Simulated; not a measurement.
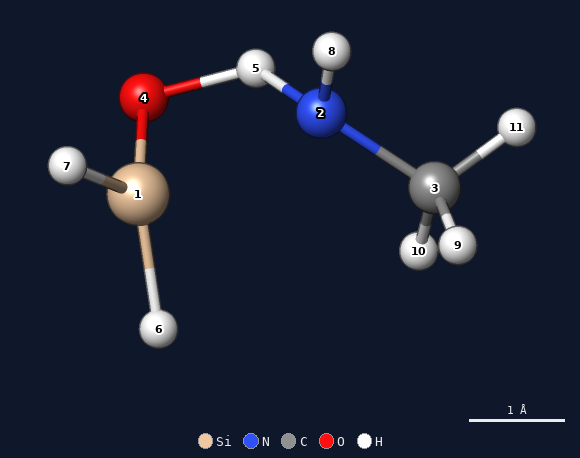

Starting structure of CH$_{7}$NOSi. A ball-and-stick model, seen face on.

The reaction that was planned forms N2–H5 and breaks Si1–N2, O4–H5 (atoms numbered from 1 in input order).

Method: RKS PBE0-D4/def2-SVP.

Input file:
```yaml
crystal:
  periodic: [false, false, false]
  atoms:
    - {symbol: Si, position_ang: [-1.222900, 0.801600, 0.818800]}
    - {symbol: N, position_ang: [0.398100, -0.456700, 0.276200]}
    - {symbol: C, position_ang: [0.805900, -0.593800, -1.100100]}
    - {symbol: O, position_ang: [-0.010400, 1.554700, 1.459400]}
    - {symbol: H, position_ang: [0.742500, 0.632500, 0.981800]}
    - {symbol: H, position_ang: [-1.813700, 1.258600, -0.428100]}
    - {symbol: H, position_ang: [-2.117700, -0.010200, 1.627200]}
    - {symbol: H, position_ang: [0.478900, -1.334200, 0.772600]}
    - {symbol: H, position_ang: [0.178000, -1.308500, -1.645300]}
    - {symbol: H, position_ang: [0.713900, 0.378400, -1.581500]}
    - {symbol: H, position_ang: [1.847400, -0.922400, -1.181100]}
basis:
  gaussian: {orbitals: def2-SVP}
hamiltonian: {xc: pbe0, dispersion: d4}
relax: {f_tol: 0.08, max_steps: 120, escape_saddle: false, constraints: [{distance: [1, 4]}, {distance: [0, 1]}, {distance: [3, 4]}]}
```

**Where does the constrained relaxation end?**

The largest move after the best rigid fit is that of H7, 0.073 Å. By element the largest moves are H 0.073 Å, O 0.062 Å, C 0.028 Å, Si 0.027 Å, N 0.018 Å. Among the contacts that change: Si1–O4 1.565 → 1.606 Å, Si1–H6 1.453 → 1.491 Å, C3–H10 1.089 → 1.101 Å, N2–H8 1.011 → 1.020 Å. Bond angles that change, for instance: N2–H5–O4 128.9° → 136.4°, Si1–O4–H5 87.5° → 81.5°, H6–Si1–H7 113.7° → 110.9°. The optimiser took 4 steps.

Final geometry:

```xyz
11

Si   -1.2068    0.7912    0.8378
N     0.4021   -0.4681    0.2624
C     0.8252   -0.6036   -1.1178
O     0.0159    1.6011    1.4914
H     0.6826    0.6334    0.9771
H    -1.8672    1.2609   -0.4136
H    -2.1589    0.0142    1.6820
H     0.4671   -1.3472    0.7761
H     0.2071   -1.3172   -1.6892
H     0.7582    0.3729   -1.6217
H     1.8746   -0.9375   -1.1846
```

The end point in the same view:

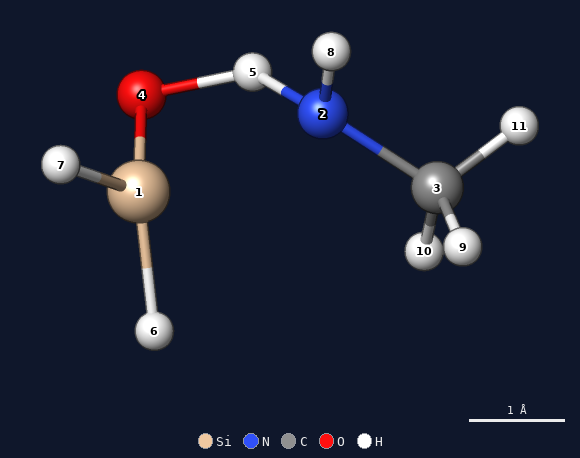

Timing: the PBE0-D4/def2-SVP run behind this (11 atoms in its input) took 6.5 s of wall time on 4 threads (processor not recorded). The program was a development build.
